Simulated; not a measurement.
**C2H3F3O2Si (SMILES CC(=O)O[Si](F)(F)F): density, localisation and related maps**

```xyz
11

C     1.0888   -1.4755    0.7522
C     0.6973   -0.1837    0.1226
O     1.4308    0.6844   -0.2489
O    -0.6558   -0.0663   -0.0034
Si   -1.3036    1.2812   -0.6734
F    -0.9837    2.5689    0.1541
F    -0.8639    1.4749   -2.1615
F    -2.8527    1.0512   -0.6449
H     0.6239   -1.5576    1.7367
H     2.1705   -1.5305    0.8387
H     0.7135   -2.3040    0.1483
```

Geometry: PBE0-D4/def2-TZVP.

All numbers below come from RKS PBE0-D4/def2-TZVPP.

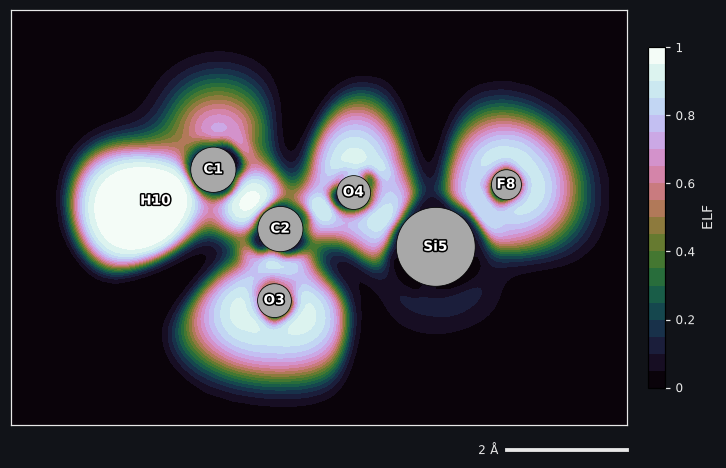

Figure 1. Electron localisation function on the plane of atoms O3, C2 and O4. Grey discs cover the atomic cores.

### Read the bonding off the picture.

Atoms in the plane: C, O, Si, F and H. C–O (1.20 Å): the ELF peaks at about 0.85 between the atoms (a multiple bond). C–C (1.49 Å): the ELF peaks at about 0.95 between the atoms (a covalent bond). Si–F (1.57 Å): the ELF peaks at about 0.85 in the valence shell of F, 0.6 Å from its nucleus, and is about 0.35 at the midpoint. Si–O (1.64 Å): the ELF peaks at about 0.90 between the atoms, as expected for a shared but strongly polarised pair. C–H (1.09 Å): the ELF climbs to about 1 towards the hydrogen, as it does in any bond to H; a covalent bond by its length. The ELF also peaks beside O3, F8 and O4, away from the bonds: lone-pair regions.

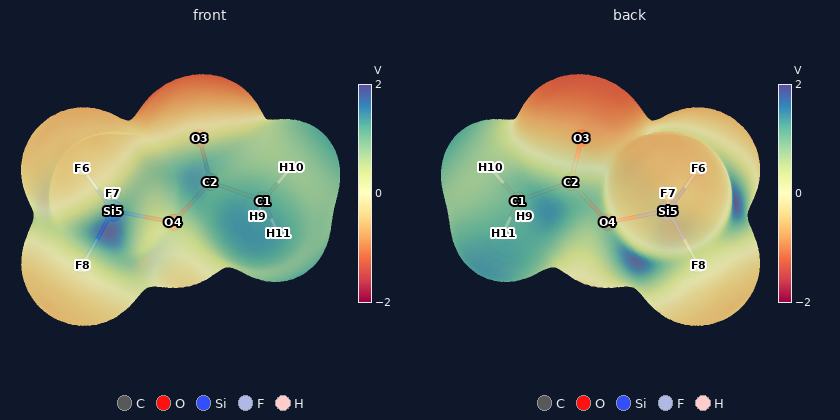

Figure 2. The electrostatic potential painted on the density surface at 0.002 e/bohr³, seen from the front and from behind; red is negative and blue positive.

### Where is the surface potential most negative and most positive?

The most negative region (about −1.3 V) lies over O3, the most positive (about +1.8 V) over Si5. O3 is a likely acceptor of a hydrogen bond.

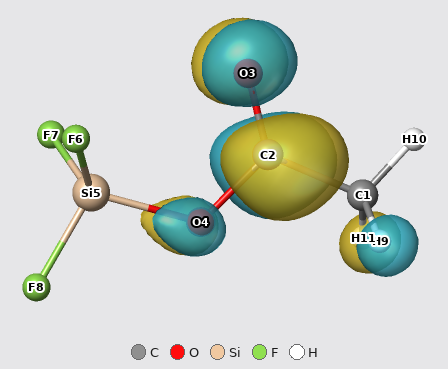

Figure 3. One frontier orbital at ±0.15 Å⁻³ᐟ² (yellow and cyan are the two phases), seen across its widest extent.

### Which orbital is it: HOMO or LUMO?

The LUMO, at −0.62 eV. It lies mainly on C2 (about 40 %), O3 (about 30 %), C1 (about 10 %) and O4 (about 10 %); π-antibonding (π*) across C2–O3.

Cost: the PBE0-D4/def2-TZVPP single point behind this (11 atoms in its input) took 5.5 s (wall time) on 4 threads of Arm Neoverse V2. Launch command: `dft run in.yaml --threads 4 --pin off --events-out ev --progress --plain --max-ram 11315MiB`. The host was shared with other jobs. The program was a development build.
